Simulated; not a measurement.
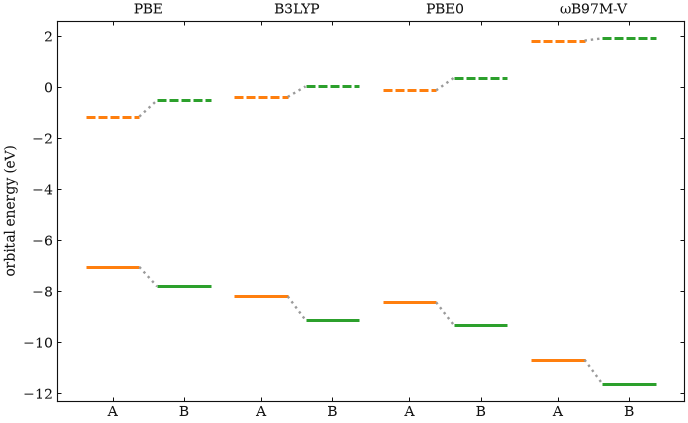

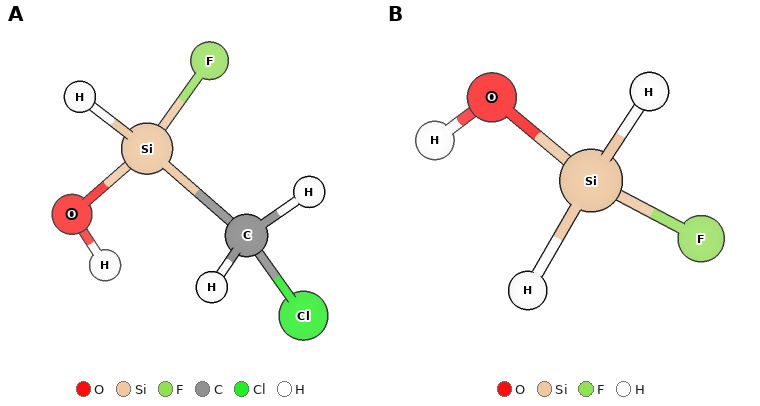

One change: A, CH₄ClFOSi (SMILES O[Si@H](F)CCl), becomes B, SiH₃OF (SMILES O[SiH2]F). CH₂Cl (bound through C) on Si is replaced by H. HOMO (solid) and LUMO (dashed) computed in def2-TZVPP at PBE0-D4/def2-TZVP geometries, both minima by their frequencies, gas phase. Empty levels above zero depend strongly on the basis.

### What does the change do to HOMO and LUMO?

PBE: the HOMO falls by 0.77 eV, the LUMO rises by 0.64 eV, and the separation goes from 5.89 to 7.30 eV. B3LYP: the HOMO falls by 0.93 eV, the LUMO rises by 0.41 eV, and the separation goes from 7.81 to 9.16 eV. PBE0: the HOMO falls by 0.90 eV, the LUMO rises by 0.49 eV, and the separation goes from 8.30 to 9.69 eV. ωB97M-V: the HOMO falls by 0.94 eV, the LUMO rises by 0.09 eV, and the separation goes from 12.51 to 13.54 eV.

### Do the functionals agree on the effect?

They agree on the direction for both levels; the HOMO shift lies between −0.94 and −0.77 eV and the LUMO shift between 0.09 and 0.64 eV, while the separations themselves differ by up to 6.6 eV between functionals.

Known limits of this run: one conformer of each flexible molecule.
